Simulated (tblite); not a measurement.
Nudged elastic band, with input and output: C3H8N2Si

System: C3H8N2Si, SMILES [SiH3][C@H]1C=NNC1.
Method: GFN2-xTB climbing-image nudged elastic band, gas phase (tblite 0.8.0).

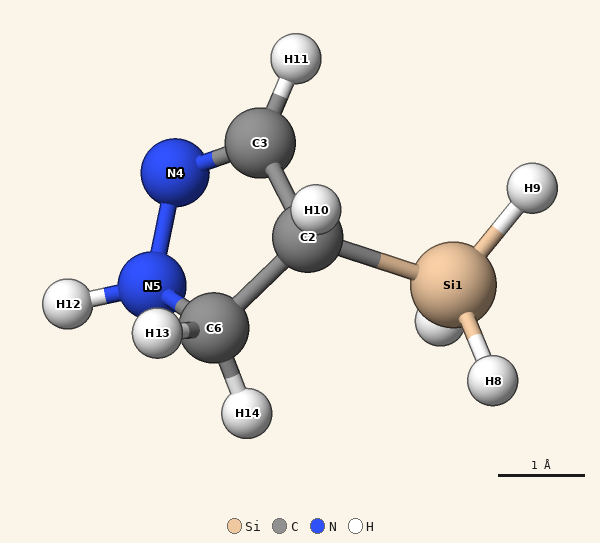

The structure as given in the input (ball-and-stick view, seen at a tilt; atoms are numbered from 1 in the order of the input).

Input file:
```
{"job": {"xc": "GFN2-xTB", "basis": "xTB", "kind": "neb"}, "charge": 0, "multiplicity": 1}
Si     1.876045     0.092626    -0.203734
C      0.155563     0.139892     0.631999
C     -0.629165     1.317356     0.126781
N     -1.600069     1.004235    -0.628011
N     -1.637033    -0.347373    -0.799202
C     -0.765888    -1.006574     0.181916
H      1.699070     0.043015    -1.652477
H      2.567633    -1.109843     0.267686
H      2.607634     1.295215     0.195777
H      0.268057     0.178164     1.717770
H     -0.383355     2.343089     0.323235
H     -2.577613    -0.703610    -0.900818
H     -1.343946    -1.417891     1.022670
H     -0.237611    -1.828775    -0.305758
```

The first line tells a small driver script what to run in tblite; the rest is the geometry in Å.

Hardware: 1 CPU thread, shared host.

Launch command:
```bash
OMP_NUM_THREADS=1 python <driver script> task.json out
```

The program's output:
```
image   E - E0 / eV
  0       0.0000
  1       0.0281
  2       0.0921
  3       0.0696
  4       0.0429
  5       0.0314
  6       0.0294
```

Results in brief:

```csv
quantity,value
outcome,converged
forward barrier,0.092 eV
wall time,7.8 s
peak memory,0.19 GiB
```

Hardware used: one thread of Intel Xeon at 2.5 GHz. The machine was shared with other jobs.
